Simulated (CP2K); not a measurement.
**UBLYP-D3(BJ)/DZVP-MOLOPT-SR-GTH (core potential) run of C2H5FNSi (SMILES C=C[Si](N)F)**

Aim: the energy change on altering one bond length of C2H5FNSi at UBLYP-D3(BJ)/DZVP-MOLOPT-SR-GTH (core potential), from 2 runs. 

The calculation is run with CP2K 2026.2.

## (1) The molecule

C2H5FNSi has 10 atoms, charge 0, and is taken as a doublet. SMILES: `C=C[Si](N)F`. The shape is that of a PBE0-D4/def2-TZVP optimisation. This is one conformer, not always the lowest.

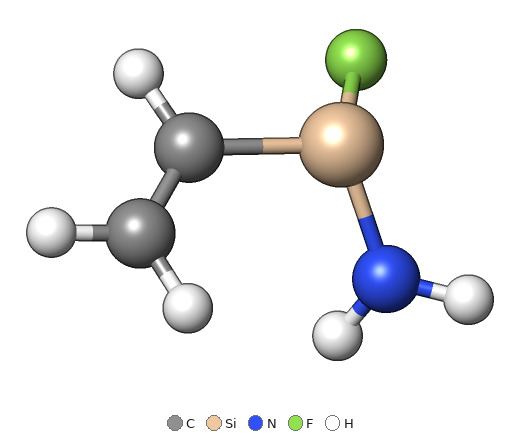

Viewed from a chosen angle; carbon grey, silicon light orange, nitrogen blue, fluorine green, hydrogen white.

## (2) A single-point energy at UBLYP-D3(BJ)/DZVP-MOLOPT-SR-GTH (core potential)

calc.inp

```
&GLOBAL
  PROJECT_NAME calc
  RUN_TYPE ENERGY
  PRINT_LEVEL MEDIUM
&END GLOBAL

&FORCE_EVAL
  METHOD QS
  &DFT
    BASIS_SET_FILE_NAME BASIS_MOLOPT
    POTENTIAL_FILE_NAME GTH_POTENTIALS
    CHARGE 0
    MULTIPLICITY 2
    SPIN_POLARIZED T
    &QS
      METHOD GPW
      EPS_DEFAULT 1.0E-10
    &END QS
    &MGRID
      CUTOFF 400
      REL_CUTOFF 50
      NGRIDS 4
    &END MGRID
    &POISSON
      PERIODIC NONE
      POISSON_SOLVER MULTIPOLE
    &END POISSON
    &SCF
      SCF_GUESS ATOMIC
      EPS_SCF 1.0E-05
      MAX_SCF 40
      &OT ON
        MINIMIZER DIIS
        PRECONDITIONER FULL_ALL
      &END OT
      &OUTER_SCF
        EPS_SCF 1.0E-05
        MAX_SCF 2
      &END OUTER_SCF
    &END SCF
    &XC
      &XC_FUNCTIONAL BLYP
      &END XC_FUNCTIONAL
      &VDW_POTENTIAL
        POTENTIAL_TYPE PAIR_POTENTIAL
        &PAIR_POTENTIAL
          TYPE DFTD3(BJ)
          PARAMETER_FILE_NAME dftd3.dat
          REFERENCE_FUNCTIONAL BLYP
          R_CUTOFF 15
        &END PAIR_POTENTIAL
      &END VDW_POTENTIAL
    &END XC
    &PRINT
      &MOMENTS
        PERIODIC F
        REFERENCE COM
        MAX_MOMENT 1
      &END MOMENTS
      &MO_CUBES
        NLUMO 2
        NHOMO -1
        WRITE_CUBE F
      &END MO_CUBES
      &HIRSHFELD OFF
      &END HIRSHFELD
    &END PRINT
  &END DFT
  &SUBSYS
    &CELL
      ABC [angstrom] 10.5 11.3 10.4
      PERIODIC NONE
    &END CELL
    &COORD
      UNIT bohr
      C     -1.3951848     2.2321445    -1.7799330
      C     -1.2740534    -0.2842148    -1.7328789
      Si     1.2585576    -2.0344791    -0.0873053
      N      2.1926492    -0.3533788     2.4882024
      F      0.1638393    -4.8080302     0.5410286
      H     -2.8582108     3.2344552    -2.8139912
      H     -0.0262672     3.3928143    -0.7834805
      H     -2.6613013    -1.3634374    -2.8009521
      H      3.8108217    -0.7228202     3.4130344
      H      0.9465638     0.6101926     3.5619448
    &END COORD
    &TOPOLOGY
      &CENTER_COORDINATES
      &END CENTER_COORDINATES
    &END TOPOLOGY
    &KIND C
      BASIS_SET DZVP-MOLOPT-SR-GTH-q4
      POTENTIAL GTH-BLYP-q4
    &END KIND
    &KIND Si
      BASIS_SET DZVP-MOLOPT-SR-GTH-q4
      POTENTIAL GTH-BLYP-q4
    &END KIND
    &KIND N
      BASIS_SET DZVP-MOLOPT-SR-GTH-q5
      POTENTIAL GTH-BLYP-q5
    &END KIND
    &KIND F
      BASIS_SET DZVP-MOLOPT-SR-GTH-q7
      POTENTIAL GTH-BLYP-q7
    &END KIND
    &KIND H
      BASIS_SET DZVP-MOLOPT-SR-GTH-q1
      POTENTIAL GTH-BLYP-q1
    &END KIND
  &END SUBSYS
&END FORCE_EVAL
```

Run with:

```bash
OMP_NUM_THREADS=1 cp2k.psmp -i calc.inp -o calc.out
```

Log:

```text
CP2K| version string:                                       CP2K version 2026.2
[...]
 GLOBAL| Method name                                                        CP2K
[...]
 GLOBAL| Run type                                                         ENERGY
[...]
 DFT| Spin unrestricted (spin-polarized) Kohn-Sham calculation               UKS
 DFT| Multiplicity                                                             2
[...]
 DFT| Charge                                                                   0
[...]
 FUNCTIONAL| BECKE88:
 FUNCTIONAL| LYP:
[...]
 QS| Method:                                                                 GPW
[...]
 QS| Density cutoff [a.u.]:                                                200.0
[...]
 QS| Relative density cutoff [a.u.]:                                        25.0
[...]
                             - Atoms:                                         10
[...]
                             - Spherical basis functions:                     90
[...]
 Number of electrons:                                                         15
[...]
     1 OT DIIS     0.15E+00    2.4     0.15013779       -48.0478575571 -4.80E+01
[...]
    31 OT DIIS     0.15E+00    2.8     0.00000846       -52.3969636190 -1.10E-07
  *** SCF run converged in    31 steps ***
[...]
  Overlap energy of the core charge distribution:               0.00000207599439
  Self energy of the core charge distribution:               -133.58382958847986
  Core Hamiltonian energy:                                     38.87895572361840
  Hartree energy:                                              55.96915246363456
  Exchange-correlation energy:                                -13.64392179011944
  Dispersion energy:                                           -0.01732250364981
  Total energy:                                               -52.39696361900176
[...]
                     Mulliken Population Analysis
 #  Atom  Element  Kind  Atomic population (alpha,beta) Net charge  Spin moment
       1     C        1         2.094467     1.984580    -0.079047     0.109888
       2     C        1         2.060696     2.059144    -0.119840     0.001553
       3     Si       2         2.183853     1.368632     0.447516     0.815221
       4     N        3         2.640764     2.623576    -0.264340     0.017188
       5     F        4         3.688035     3.651246    -0.339281     0.036788
       6     H        5         0.477856     0.475578     0.046567     0.002278
       7     H        5         0.477395     0.477516     0.045089    -0.000121
       8     H        5         0.473960     0.474221     0.051819    -0.000261
       9     H        5         0.447790     0.448549     0.103661    -0.000759
      10     H        5         0.455185     0.436959     0.107856     0.018226
 # Total charge and spin       15.000000    14.000000    -0.000000     1.000000
[...]
  Dipole moment [Debye]
    X=  0.2339755E+00 Y=  0.1862336E+01 Z=  0.7281593E+00  Total=      2.0132703
[...]
 HOMO - LUMO gap [eV] :    3.862947
 ENERGY| Total FORCE_EVAL ( QS ) energy [hartree]            -52.396963619001760
[...]
```

Wall time 94 s (1 thread of Arm Neoverse V1, shared host); peak memory 1.1 GiB.

## (3) The distorted shape

molecule.inp

```
&FORCE_EVAL
 METHOD QUICKSTEP
 &DFT
  BASIS_SET_FILE_NAME BASIS_MOLOPT
  POTENTIAL_FILE_NAME GTH_POTENTIALS
  CHARGE 0
  MULTIPLICITY 2
  UKS T
  # Quickstep
  &QS
   METHOD GPW
   EPS_DEFAULT 1.0E-10
  &END QS
  # real-space grids
  &MGRID
   CUTOFF 400
   REL_CUTOFF 50
   NGRIDS 4
  &END MGRID
  # isolated system
  &POISSON
   PERIODIC NONE
   POISSON_SOLVER MULTIPOLE
  &END POISSON
  &SCF
   SCF_GUESS ATOMIC
   EPS_SCF 1.0E-05
   MAX_SCF 40
   &OT ON
    MINIMIZER DIIS
    PRECONDITIONER FULL_ALL
   &END OT
   &OUTER_SCF
    EPS_SCF 1.0E-05
    MAX_SCF 2
   &END OUTER_SCF
  &END SCF
  &XC
   &XC_FUNCTIONAL BLYP
   &END XC_FUNCTIONAL
   &VDW_POTENTIAL
    POTENTIAL_TYPE PAIR_POTENTIAL
    &PAIR_POTENTIAL
     TYPE DFTD3(BJ)
     PARAMETER_FILE_NAME dftd3.dat
     REFERENCE_FUNCTIONAL BLYP
     R_CUTOFF 15
    &END PAIR_POTENTIAL
   &END VDW_POTENTIAL
  &END XC
  &PRINT
   &MOMENTS
    PERIODIC F
    REFERENCE COM
    MAX_MOMENT 1
   &END MOMENTS
   &MO_CUBES
    NLUMO 2
    NHOMO -1
    WRITE_CUBE F
   &END MO_CUBES
   &HIRSHFELD OFF
   &END HIRSHFELD
  &END PRINT
 &END DFT
 &SUBSYS
  # vacuum box
  &CELL
   ABC [angstrom] 10.9 11.6 10.6
   PERIODIC NONE
  &END CELL
  &COORD
   C     -1.140357     1.459058    -1.203138
   C     -1.076257     0.127458    -1.178238
   Si     0.666000    -1.076600    -0.046200
   N      1.160300    -0.187000     1.316700
   F      0.086700    -2.544300     0.286300
   H     -1.914557     1.989458    -1.750338
   H     -0.415957     2.073258    -0.675838
   H     -1.810357    -0.443642    -1.743438
   H      2.016600    -0.382500     1.806100
   H      0.500900     0.322900     1.884900
  &END COORD
  &TOPOLOGY
   &CENTER_COORDINATES
   &END CENTER_COORDINATES
  &END TOPOLOGY
  &KIND C
   BASIS_SET DZVP-MOLOPT-SR-GTH-q4
   POTENTIAL GTH-BLYP-q4
  &END KIND
  &KIND Si
   BASIS_SET DZVP-MOLOPT-SR-GTH-q4
   POTENTIAL GTH-BLYP-q4
  &END KIND
  &KIND N
   BASIS_SET DZVP-MOLOPT-SR-GTH-q5
   POTENTIAL GTH-BLYP-q5
  &END KIND
  &KIND F
   BASIS_SET DZVP-MOLOPT-SR-GTH-q7
   POTENTIAL GTH-BLYP-q7
  &END KIND
  &KIND H
   BASIS_SET DZVP-MOLOPT-SR-GTH-q1
   POTENTIAL GTH-BLYP-q1
  &END KIND
 &END SUBSYS
&END FORCE_EVAL
&GLOBAL
 PROJECT_NAME molecule
 RUN_TYPE ENERGY
 PRINT_LEVEL MEDIUM
&END GLOBAL
```

Run with:

```bash
OMP_NUM_THREADS=1 cp2k.psmp molecule.inp > molecule.out
```

Log, shortened:

```text
CP2K| version string:                                       CP2K version 2026.2
[...]
 GLOBAL| Method name                                                        CP2K
[...]
 GLOBAL| Run type                                                         ENERGY
[...]
 DFT| Spin unrestricted (spin-polarized) Kohn-Sham calculation               UKS
 DFT| Multiplicity                                                             2
[...]
 DFT| Charge                                                                   0
[...]
 FUNCTIONAL| BECKE88:
 FUNCTIONAL| LYP:
[...]
 QS| Method:                                                                 GPW
[...]
 QS| Density cutoff [a.u.]:                                                200.0
[...]
 QS| Relative density cutoff [a.u.]:                                        25.0
[...]
                             - Atoms:                                         10
[...]
                             - Spherical basis functions:                     90
[...]
 Number of electrons:                                                         15
[...]
     1 OT DIIS     0.15E+00    2.6     0.15647732       -47.5629189983 -4.76E+01
[...]
     4 OT DIIS     0.15E+00    3.1     0.00000539       -52.3504838598 -6.07E-08
  *** SCF run converged in     4 steps ***
[...]
  Overlap energy of the core charge distribution:               0.00000207454879
  Self energy of the core charge distribution:               -133.58382958847986
  Core Hamiltonian energy:                                     38.60352523297588
  Hartree energy:                                              56.18386550623437
  Exchange-correlation energy:                                -13.53831412775324
  Dispersion energy:                                           -0.01573295731693
  Total energy:                                               -52.35048385979097
[...]
                     Mulliken Population Analysis
 #  Atom  Element  Kind  Atomic population (alpha,beta) Net charge  Spin moment
       1     C        1         2.054365     2.045678    -0.100042     0.008687
       2     C        1         2.133480     1.961139    -0.094619     0.172341
       3     Si       2         2.146816     1.422648     0.430536     0.724168
[...]
  Dipole moment [Debye]
    X=  0.7407768E+00 Y=  0.1396815E+01 Z=  0.1292208E+01  Total=      2.0419708
[...]
 HOMO - LUMO gap [eV] :    3.270943
 ENERGY| Total FORCE_EVAL ( QS ) energy [hartree]            -52.350483859790970
[...]
```

It took 2.3 min on 1 thread of Arm Neoverse V1, shared host; peak memory 1.3 GiB.

## (4) Results

Level: UBLYP-D3(BJ)/DZVP-MOLOPT-SR-GTH (core potential).

| quantity | value |
| --- | --- |
| first shape: total energy | -52.39696 Eh |
| first shape: dipole moment | 2.01 D |
| first shape: HOMO energy (highest over α and β) | -4.38 eV |
| first shape: LUMO energy (lowest over α and β) | -2.53 eV |
| first shape: dispersion energy | -45.48 kJ/mol |
| first shape: ⟨S²⟩ | 0.753 |
| distorted shape: total energy | -52.35048 Eh |
| distorted shape: dipole moment | 2.04 D |
| distorted shape: HOMO energy (highest over α and β) | -4.67 eV |
| distorted shape: LUMO energy (lowest over α and β) | -2.97 eV |
| distorted shape: dispersion energy | -41.31 kJ/mol |
| distorted shape: ⟨S²⟩ | 0.754 |
| energy change with the C2–Si3 bond stretched from 1.847 to 2.401 Å | 1.265 eV |

**Reading.** With the C2–Si3 bond stretched from 1.847 to 2.401 Å the energy rises by 1.26 eV (122 kJ/mol). The first shape isn't relaxed at this level, so the change isn't measured from a minimum.
